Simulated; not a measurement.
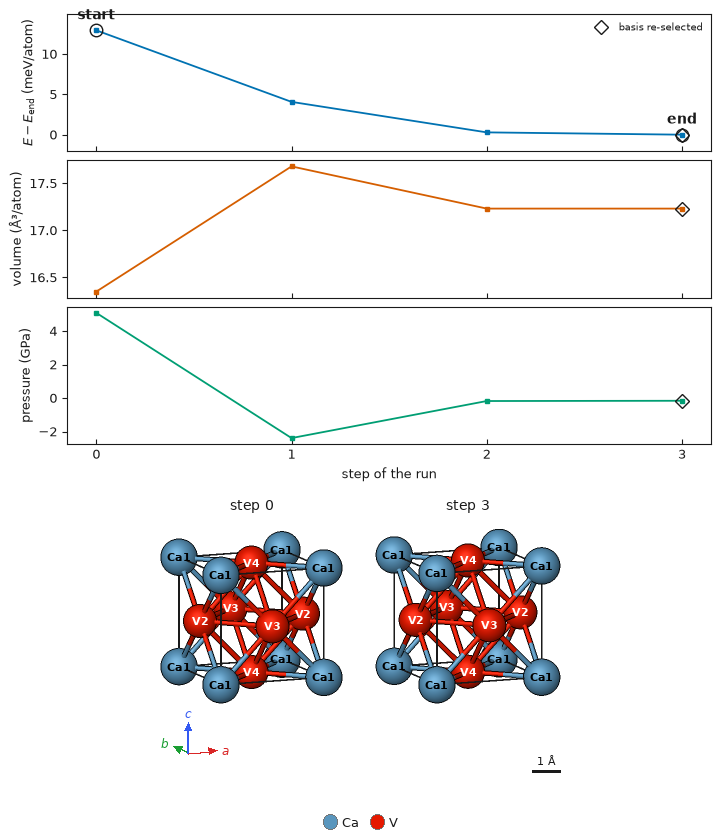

First and last geometry of a relaxation of solid CaV₃ (built on the Cu3Au (L1_2)_221 type) (coarse preliminary run), with the history of the run. The picture is a ball-and-stick view of the cell of the calculation, seen slightly off an axis.

Case: Cu3Au (L1_2) type (Pm-3m, No. 221).

The calculation used DFT PBE, scalar-relativistic, plane waves, PAW.

The input:
```yaml
crystal:
  lattice:
    - [4.0289177148, 0.0, 0.0]
    - [0.0, 4.0289177148, 0.0]
    - [0.0, 0.0, 4.0289177148]
  atoms:
    - { symbol: Ca, position: [0.0, 0.0, 0.0] }
    - { symbol: V, position: [0.0, 0.5, 0.5], spin: 0.36 }
    - { symbol: V, position: [0.5, 0.0, 0.5], spin: 0.36 }
    - { symbol: V, position: [0.5, 0.5, 0.0], spin: 0.36 }
basis:
  ecutwfc: 420
kpoints:
  mp_grid: { grid: [4, 4, 4] }
hamiltonian:
  xc: pbe
scf:
  occupations: { method: gaussian, width: 0.1 }
  lower_state_search: "off"
output:
  forces: true
  stress: true
  eigenvalues: true
  populations: true
magnetization:
  spin_polarized: true
relax:
  adjacent_minimum: "off"
  f_tol: 0.04
  max_steps: 70
  cell: { stress_tol: 0.4 }
```

Launched with:
```bash
dft run input.yaml --threads 1 --pin off --max-ram 2560MiB --backend cpu --events-out ev --progress --plain --runs-dir out
```

Question: What do the curves and the structures tell?

Answer: It converged. Over 2 accepted moves (3 points after the start) the energy falls by 12.9 meV per atom. All forces vanish by symmetry, so only the cell relaxes. The pressure goes from 5.08 to −0.16 GPa. At 1 point the geometry stayed and the basis and grid were re-selected for the new cell (energy shift of 0.3 meV per atom at most each time). No atom moves by more than 0.005 Å relative to the cell. The drawn cell changes as follows: a = b = c 4.029 → 4.100 Å (+1.8 %); the volume changes by +5.4 %. Near-neighbour distances that change, for instance: Ca1–V2 2.849 → 2.899 Å, V2–V3 2.849 → 2.899 Å. The space group stays Pm-3m (No. 221).

Limits of the set-up: the k-point mesh may be coarse for a cell with partly filled bands.

Timing: the PBE cell relaxation behind this (4 atoms in its input) took 19 s of wall time on one thread of Intel Xeon Platinum 8259CL (Skylake/Cascade Lake), with a peak memory of 0.4 GiB. The host was shared, so the time is rough. The program was a development build.
